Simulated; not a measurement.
## Electronic structure of FH2N2Si (doublet) in real space

Input

```
crystal:
  periodic: [false, false, false]
  atoms:
    - {symbol: F, position_ang: [-1.453193, -0.319821, -1.331721]}
    - {symbol: N, position_ang: [-1.509835, 2.831944, 0.860591]}
    - {symbol: N, position_ang: [-1.534339, 1.844020, -0.022248]}
    - {symbol: Si, position_ang: [-1.190974, 0.125793, 0.228176]}
    - {symbol: H, position_ang: [-1.242776, 2.401511, 1.761008]}
    - {symbol: H, position_ang: [-1.791683, 2.171241, -0.958064]}
basis:
  gaussian:
    orbitals: def2-TZVPD
magnetization:
  spin_polarized: true
  initial_magnetization: 1
hamiltonian:
  xc: pbe0
output: {forces: true, orbitals: {seedname: orbitals}}
```

Command:

```sh
dft run input.yaml --threads 1 --pin off --max-ram 2610MiB --events-out events.jsonl --progress --plain --runs-dir runs
```

Geometry: PBE0-D3(BJ)/def2-SVP.

The calculation used an electronic-structure code, isolated molecule in a Gaussian basis; Kohn-Sham density functional theory, functional PBE0.

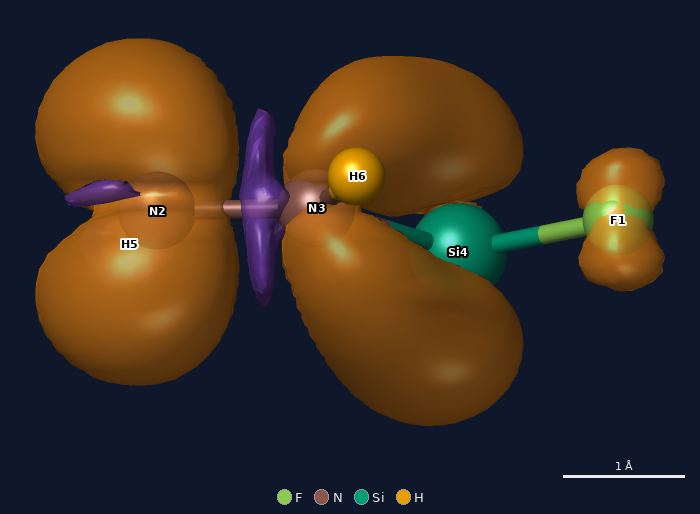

Figure 1. Isosurfaces of the spin density at +0.015 (orange) and −0.015 e/Å³ (purple), seen from one side.

Question: Which atoms carry the spin?

Answer: The unpaired spin (1 electron) lies mostly on N2 (about 0.6), Si4 (about 0.2) and N3 (about 0.1), in electrons by Hirshfeld's partition.

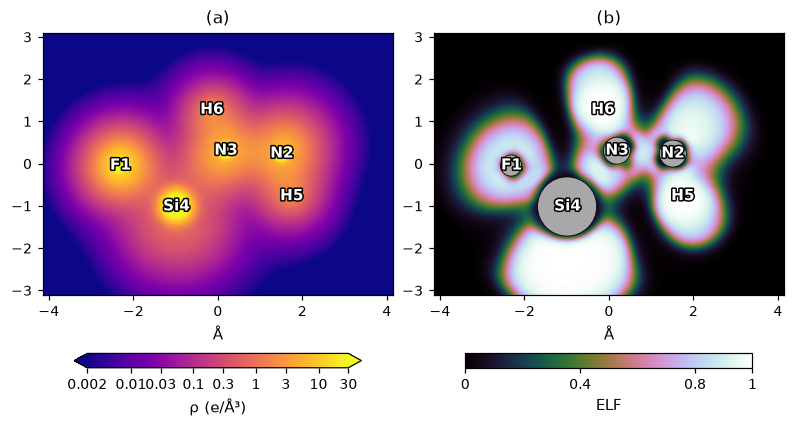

Figure 2. (a) electron density; (b) ELF on the molecular plane. Grey discs cover the atomic cores in the ELF map.

Question: What do the fields say about this system?

Answer:
- The section cuts through F, N, Si and H sites.
- N–N (1.33 Å): ρ is about 2.6 e/Å³ halfway; the ELF peaks at about 0.90 between the atoms (localised, covalent bonding).
- Si–F (1.64 Å): ρ at the midpoint is about 1 e/Å³; the ELF peaks at about 0.85 in the valence shell of F, 0.6 Å from its nucleus, and is about 0.45 at the midpoint.
- Si–N (1.77 Å): ρ is about 1 e/Å³ halfway; the ELF peaks at about 0.90 between the atoms (a shared but strongly polarised pair).
- N–H (1.02 Å): ρ is about 2.9 e/Å³ halfway; the ELF climbs to about 1 towards the hydrogen, as it does in any bond to H; an ordinary covalent bond to hydrogen.
- The ELF also peaks beside Si4, F1 and N2, away from the bonds: non-bonding electrons, paired or unpaired.

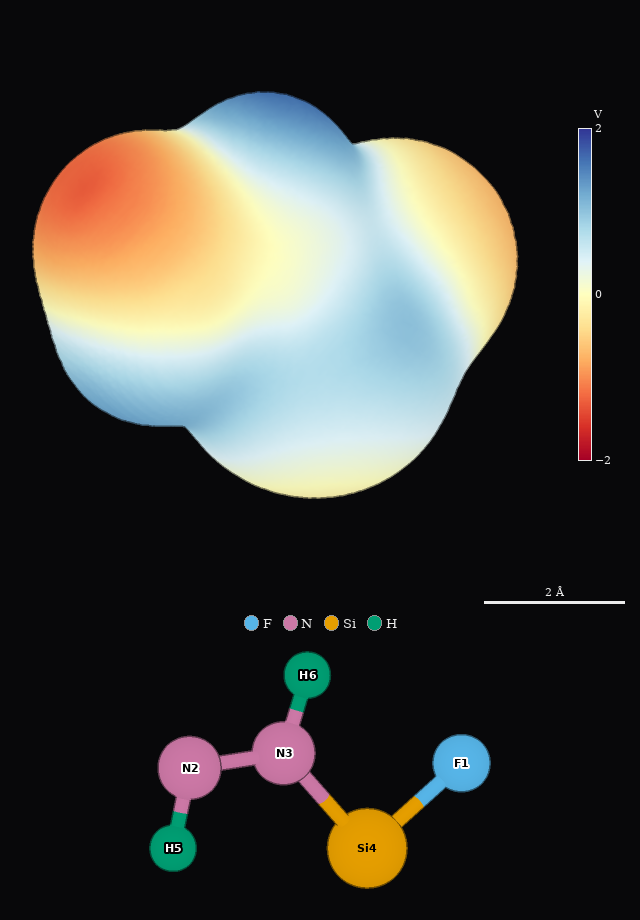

Figure 3. The molecular electrostatic potential painted on the density surface at 0.001 e/bohr³, seen at a tilt; the colour scale runs from red (negative) to blue (positive). The bare structure is drawn below in the same view.

Question: Describe the electrostatic potential map.

Answer: The most negative region (about −1.3 V) lies over N2, the most positive (about +1.6 V) over H6. N2 is a likely acceptor of a hydrogen bond.

The run behind this (6 atoms in its input) took 12 s of wall time on one thread of Intel Xeon Platinum 8259CL (Skylake/Cascade Lake). The host was shared, so the time is rough. The program was a development build.
